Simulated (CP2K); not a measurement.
**AlHOF (SMILES [OH][Al][F]) at GFN1-xTB**

Aim: the energy change on altering one bond length of AlHOF at GFN1-xTB, from 2 runs. 

The calculation is run with CP2K 2026.2.

3 further runs of the same task are left out: 2 that didn't finish, 1 set aside as unsound or not needed.

## Step 1: The system as given

The species is AlHOF (4 atoms), meant as a doublet with charge 0. SMILES: `[OH][Al][F]`. The shape comes from GFN2-xTB, which is rough for such elements, and wasn't checked as a minimum.

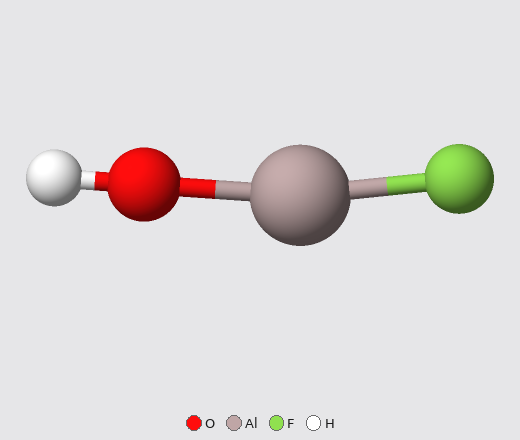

The structure, seen from a chosen angle (oxygen red, aluminium light grey, fluorine green, hydrogen white).

## Step 2: Energy and forces at GFN1-xTB

Contents of gas.inp:

```
&force_eval
  method QUICKSTEP
  &dft
    multiplicity 2
    lsd T
    &qs
      method XTB
      eps_default 1.0E-10
      &xtb
        gfn_type 1
        check_atomic_charges F
      &end xtb
    &end qs
    &poisson
      periodic NONE
      poisson_solver ANALYTIC
    &end poisson
    &scf
      scf_guess ATOMIC
      eps_scf 1.0E-06
      max_scf 40
      &ot
        minimizer DIIS
        preconditioner FULL_SINGLE_INVERSE
      &end ot
      &outer_scf
        eps_scf 1.0E-06
        max_scf 10
      &end outer_scf
    &end scf
    &print
      &moments
        periodic F
        reference COM
        max_moment 1
      &end moments
      &mo_cubes
        nlumo 3
        nhomo -1
        write_cube F
      &end mo_cubes
      &hirshfeld OFF
      &end hirshfeld
    &end print
  &end dft
  &subsys
    &cell
      abc 14.1 15 14.2
      periodic NONE
    &end cell
    &coord
      O      6.402705     8.319080     6.522180
      Al     7.133195     7.159520     7.447830
      F      8.115255     6.019020     8.214670
      H      5.984745     8.980980     5.985330
    &end coord
  &end subsys
  &print
    &forces ON
    &end forces
  &end print
&end force_eval

&global
  project_name gas
  run_type ENERGY_FORCE
  print_level MEDIUM
&end global
```

Launch:

```console
OMP_NUM_THREADS=1 cp2k.psmp gas.inp > gas.out
```

Log:

```text
CP2K| version string:                                       CP2K version 2026.2
 CP2K| Input file name                                                   gas.inp

 GLOBAL| Basis set file name                                           BASIS_SET
 GLOBAL| Potential file name                                           POTENTIAL
 GLOBAL| Coordinate file name                                      __STD_INPUT__
 GLOBAL| Method name                                                        CP2K
 GLOBAL| Project name                                                        gas
 GLOBAL| Run type                                                   ENERGY_FORCE
 GLOBAL| FFT library                                                       FFTW3
 GLOBAL| Diagonalization library                                       ScaLAPACK
 GLOBAL| Global print level                                               MEDIUM
 GLOBAL| Total number of message passing processes                             1
 GLOBAL| Number of threads for this process                                    1
 GLOBAL| CPU model name                                 Intel(R) Xeon(R) 6975P-C

 CELL| Volume [angstrom^3]:                                          3003.300000
 CELL| Vector a [angstrom]:      14.100     0.000     0.000   |a| =    14.100000
 CELL| Vector b [angstrom]:       0.000    15.000     0.000   |b| =    15.000000
 CELL| Vector c [angstrom]:       0.000     0.000    14.200   |c| =    14.200000
 CELL| Angle (b,c), alpha [degree]:                                    90.000000
 CELL| Angle (a,c), beta  [degree]:                                    90.000000
 CELL| Angle (a,b), gamma [degree]:                                    90.000000
 CELL| Numerically orthorhombic:                                             YES
 CELL| Periodicity                                                          NONE

 GENERATE|  Preliminary Number of Bonds generated:                             0
 GENERATE|  Achieved consistency in connectivity generation.

 xTB| Parameter file                                             xTB1_parameters
 xTB| Basis expansion STO-NG                                                   6
 xTB| Basis expansion STO-NG for Hydrogen                                      4
 xTB| Repulsive pair potential accuracy                               0.1000E-09
 xTB| Repulsive enhancement factor                                      0.000000
 xTB| Halogen interaction potential                                            T
 xTB| Halogen interaction potential cutoff radius                         20.000
 xTB| Nonbonded interactions                                                   F
 xTB| vdW potential type:                                              DFTD3(BJ)
 xTB| D3 Dispersion: Parameter                                         dftd3.dat
 xTB| Huckel constants ks kp kd                        1.850     2.250     2.000
 xTB| Huckel constants ksp k2sh                                  2.080     2.850
 xTB| Mataga-Nishimoto exponent                                            2.000
 xTB| Repulsion potential exponent                                         1.500
 xTB| Coordination number scaling kcn(s) kcn(p) kc     0.006    -0.003    -0.005
 xTB| Electronegativity scaling                                           -0.007
 xTB| Halogen potential scaling kxr kx2                          1.300     0.440
 xTB| SCC mixer:                                                       AUTO
 xTB| tblite accuracy:                                                 1.000E+00
 xTB| tblite SCC mixer damping:                                            0.400
 xTB| tblite SCC mixer iterations:                                           250
 xTB| tblite SCC mixer memory:                                               250
 xTB| tblite SCC mixer solver:                                         GVD
 xTB| tblite SCC mixer omega0:                                         1.000E-02
 xTB| tblite SCC mixer min weight:                                     1.000E+00
 xTB| tblite SCC mixer max weight:                                     1.000E+05
 xTB| tblite SCC mixer weight factor:                                  1.000E-02

 vdW POTENTIAL|                                                   Pair Potential
 vdW POTENTIAL|          DFT-D3 (Version 3.1)
 vdW POTENTIAL|          Potential Form: S. Grimme et al, JCP 132: 154104 (2010)
 vdW POTENTIAL|          BJ Damping: S. Grimme et al, JCC 32: 1456 (2011)
 vdW POTENTIAL|          Cutoff Radius [Bohr]:                             15.00
 vdW POTENTIAL|          s6 Scaling Factor:                               1.0000
 vdW POTENTIAL|          a1 Damping Factor:                               0.6300
 vdW POTENTIAL|          s8 Scaling Factor:                               2.4000
 vdW POTENTIAL|          a2 Damping Factor:                               5.0000
 vdW POTENTIAL|          Cutoff for CN calculation:                   0.1000E-05

 ATOMIC KIND INFORMATION

  1. Atomic kind: O                                     Number of atoms:       1

     Orbital Basis Set                                             Oxygen_STO-6G

       Number of orbital shell sets:                                           2
       Number of orbital shells:                                               2
       Number of primitive Cartesian functions:                               12
       Number of Cartesian basis functions:                                    4
       Number of spherical basis functions:                                    4
       Norm type:                                                              2

[... 124 lines left out ...]
  ----------------------------------- OT ---------------------------------------
  Minimizer      : DIIS                : direct inversion
                                         in the iterative subspace
                                         using   7 DIIS vectors
                                         safer DIIS on
  Preconditioner : FULL_SINGLE_INVERSE : inversion of
                                         H + eS - 2*(Sc)(c^T*H*c+const)(Sc)^T
  Precond_solver : DEFAULT
  stepsize       :    0.08000000                  energy_gap     :    0.08000000
  eps_taylor     :   0.10000E-15                  max_taylor     :             4
  ----------------------------------- OT ---------------------------------------

  Step     Update method      Time    Convergence         Total energy    Change
  ------------------------------------------------------------------------------
     1 OT DIIS     0.80E-01    0.0     0.09428847       -11.5697177812 -1.16E+01
     2 OT DIIS     0.80E-01    0.0     0.02655954       -11.7181539028 -1.48E-01
     3 OT DIIS     0.80E-01    0.0     0.01233157       -11.7326293032 -1.45E-02
[... 13 lines of this table left out ...]
    17 OT DIIS     0.80E-01    0.0     0.00000088       -11.7397726627 -7.66E-11

  *** SCF run converged in    17 steps ***

  Core Hamiltonian energy:                                    -11.84947767261190
  Repulsive potential energy:                                   0.04069734709596
  Electronic energy:                                            0.06353067226375
  DFTB3 3rd order energy:                                       0.00602680396064
  Dispersion energy:                                           -0.00054981344004
  Correction for halogen bonding:                               0.00000000000000

  Total energy:                                               -11.73977266273158

  outer SCF iter =    1 RMS gradient =   0.88E-06 energy =        -11.7397726627
  outer SCF loop converged in   1 iterations or   17 steps

 MULLIKEN POPULATION ANALYSIS

 # Atom  Element  Kind  Atomic population (alpha,beta)   Net charge  Spin moment
      1   O          1           3.342222     3.266197    -0.608420     0.076025
      2   Al         2           1.554504     0.859245     0.586251     0.695259
      3   F          3           3.767345     3.570236    -0.337582     0.197109
      4   H          4           0.335929     0.304321     0.359750     0.031608
 # Total charge and spin         9.000000     8.000000    -0.000000

 TB_DIPOLE| Dipole type                                             non-periodic
 TB_DIPOLE| Ref. Point [Bohr]      13.65417298      13.49114509      14.02289941
 TB_DIPOLE| Moment [a.u.]          -0.56736341       0.63264804      -0.41918239
 TB_DIPOLE| Moment [Debye]         -1.44209380       1.60803077      -1.06545527
 TB_DIPOLE| Derivative [a.u.]       0.00000000       0.00000000       0.00000000

 -------------------------------------------------------------------------------
 ----                             MULTIGRID INFO                            ----
 -------------------------------------------------------------------------------
 total grid count     :          3422              cutoff [a.u.]            1.00

 PW_GRID| Information for grid number                                          2
 PW_GRID| Cutoff [a.u.]                                                      1.0
 PW_GRID| spherical cutoff:                                                   NO
 PW_GRID|   Bounds   1             -6       5                Points:          12
 PW_GRID|   Bounds   2             -7       7                Points:          15
 PW_GRID|   Bounds   3             -7       7                Points:          15
 PW_GRID| Volume element (a.u.^3)   7.506         Volume (a.u.^3)     20267.2733
 PW_GRID| Grid span                                                    FULLSPACE

 POISSON| Solver                                                        ANALYTIC
 POISSON| Periodicity                                                       NONE

  Eigenvalues of the occupied subspace spin            1
 ---------------------------------------------
      -0.80707504     -0.75676138     -0.60868737     -0.52499375
      -0.52421231     -0.52081382     -0.50863383     -0.50846142
      -0.37059798
 Fermi Energy [eV] :  -10.084484

  Eigenvalues of the occupied subspace spin            2
 ---------------------------------------------
      -0.80707504     -0.75676138     -0.60868737     -0.52499375
      -0.52421231     -0.52081382     -0.50863383     -0.50846142
 Fermi Energy [eV] :  -13.835939

 ENERGY| Total FORCE_EVAL ( QS ) energy [hartree]            -11.739772662779306

 FORCES| Atomic forces [hartree/bohr]
 FORCES|   Atom     x               y               z               |f|
 FORCES|      1 -1.12442600E-02  2.23614687E-02 -1.95351705E-02   3.17504575E-02
 FORCES|      2 -1.28548825E-03 -1.32541265E-02  1.59170052E-02   2.07527204E-02
 FORCES|      3  1.58358671E-02 -1.46658187E-02  8.10701319E-03   2.30561183E-02
 FORCES|      4 -3.30611887E-03  5.55847650E-03 -4.48884787E-03   7.87253696E-03
 FORCES| Sum     1.17093835E-17  1.56125113E-17  2.34187669E-17
 FORCES| Total atomic force                                       3.04844028E-17

 MEMORY| Estimated peak process memory [MiB]                                 203

 -------------------------------------------------------------------------------
 ----                             MULTIGRID INFO                            ----
 -------------------------------------------------------------------------------
 total grid count     :          5166              cutoff [a.u.]            1.00

 -------------------------------------------------------------------------------
 -                                                                             -
 -                                T I M I N G                                  -
 -                                                                             -
 -------------------------------------------------------------------------------
 SUBROUTINE                       CALLS  ASD         SELF TIME        TOTAL TIME
                                MAXIMUM       AVERAGE  MAXIMUM  AVERAGE  MAXIMUM
 CP2K                                 1  1.0    0.005    0.005    0.326    0.326
 qs_forces                            1  2.0    0.000    0.000    0.256    0.256
 qs_energies                          1  3.0    0.000    0.000    0.255    0.255
 scf_env_do_scf                       1  4.0    0.000    0.000    0.247    0.247
 scf_env_do_scf_inner_loop           17  5.0    0.001    0.001    0.234    0.234
 qs_scf_new_mos                      17  6.0    0.000    0.000    0.216    0.216
 qs_scf_loop_do_ot                   17  7.0    0.000    0.000    0.216    0.216
 ot_scf_mini                         17  8.0    0.000    0.000    0.208    0.208
 dbcsr_multiply_generic             871 11.1    0.011    0.011    0.196    0.196
 ot_mini                             17  9.0    0.000    0.000    0.140    0.140
 qs_ot_get_derivative                34 10.0    0.000    0.000    0.119    0.119
 make_m2s                          1742 12.1    0.006    0.006    0.093    0.093
 qs_init_subsys                       1  2.0    0.001    0.001    0.063    0.063
 qs_ot_get_derivative_taylor         18 11.0    0.000    0.000    0.059    0.059
 make_images                       1742 13.1    0.013    0.013    0.058    0.058
 -------------------------------------------------------------------------------

 -------------------------------------------------------------------------------
```

Run time: 1.3 s. Hardware: 1 thread of Intel Xeon 6975P-C (Granite Rapids), shared host; peak memory 0.2 GiB.

[end of part 1 of 2]
